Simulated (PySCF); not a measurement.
## Electronic structure of C3H4O3S2Si in real space

Input

```
{"job": {"kind": "nmr", "xc": "PBE0", "basis": "pcSseg-1"}, "charge": 0, "multiplicity": 1}
O      2.864867     1.146869     0.120075
C      2.055253     0.251900     0.125593
O      2.364911    -1.011820     0.363401
Si     0.214543     0.641932    -0.230471
O      0.155135     2.233185    -0.512624
S     -0.631484    -0.466505    -1.860283
C     -2.037074    -1.022129    -0.984813
C     -2.244054    -0.797910     0.307955
S     -1.145570     0.090863     1.334639
H      3.318657    -1.120381     0.530276
H      0.934192     2.788075    -0.468747
H     -2.732730    -1.577366    -1.589617
H     -3.121033    -1.156228     0.818153
```

Run with:

```sh
OMP_NUM_THREADS=1 python probes_run.py task.json out
```

Geometry: GFN2-xTB.

Theory: PBE0/pcSseg-1, SCF density, gas phase, non-relativistic in PySCF 2.14.0.

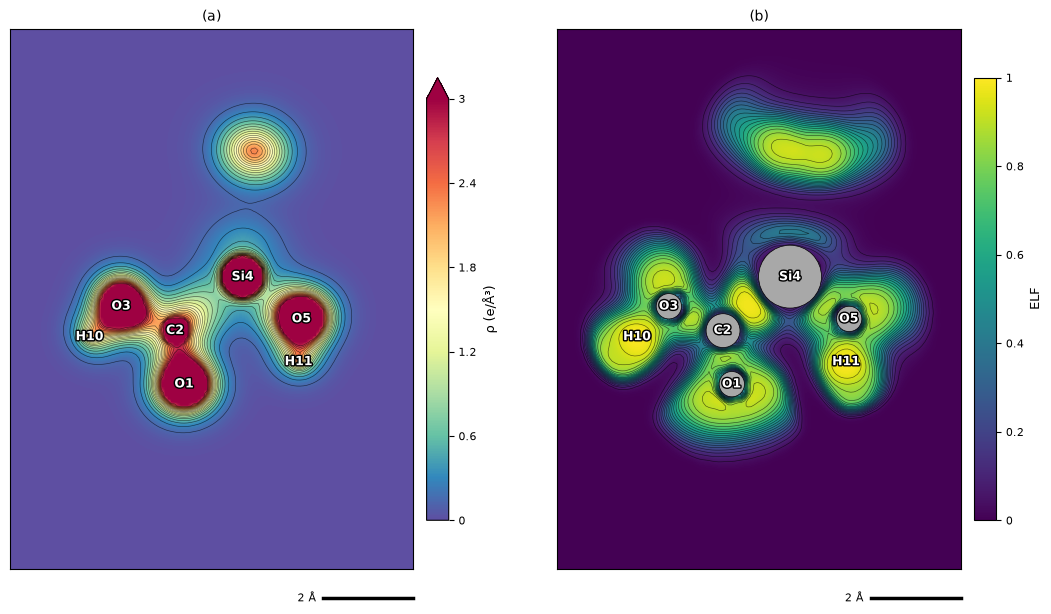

Figure 1. (a) total electron density; (b) electron localisation function on the plane of atoms Si4, O5 and H11. Grey discs cover the atomic cores in the ELF map.

Q: What do the fields say about this system?

A: The plane passes through O, C, Si and H nuclei.
C–O (1.21 Å): ρ is about 3.3 e/Å³ halfway; the ELF peaks at about 0.85 between the atoms (a short, multiple covalent bond).
Si–O (1.62 Å): ρ at the midpoint is about 1.2 e/Å³; the ELF peaks at about 0.90 between the atoms: a short, strongly polar bond.
C–Si (1.91 Å): ρ is about 0.94 e/Å³ halfway; the ELF peaks at about 1 between the atoms: a covalent bond.
O–H (0.96 Å): ρ at the midpoint is about 3.7 e/Å³; the ELF climbs to about 1 towards the hydrogen, as it does in any bond to H; an ordinary covalent bond to hydrogen.
The ELF also peaks beside O1, O5 and O3, away from the bonds: lone-pair regions.

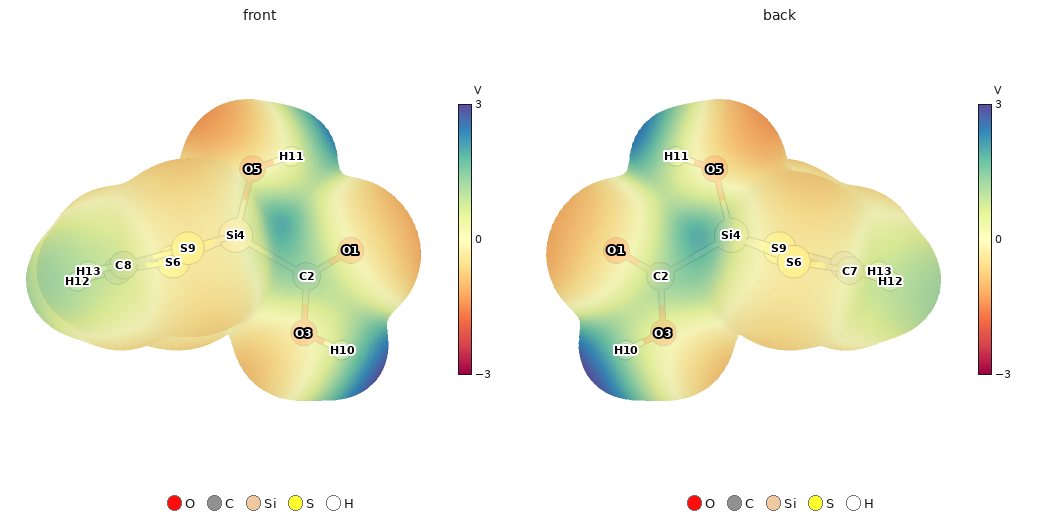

Figure 2. The molecular electrostatic potential painted on the density surface at 0.002 e/bohr³, seen from the front and from behind; the colour scale runs from red (negative) to blue (positive).

Q: Where is the surface potential most negative and most positive?

A: The most negative region (about −1.3 V) lies over O5, the most positive (about +2.9 V) over H10. O5 is a likely acceptor of a hydrogen bond.

Q: What dipole moment does the calculation give?

A: Its dipole moment is 1.51 D.

Timing: the PBE0/pcSseg-1 NMR shielding run behind this (13 atoms in its input) took 73 s on one thread of Arm Neoverse N1, with a peak memory of 0.86 GiB. The host was shared with other jobs.
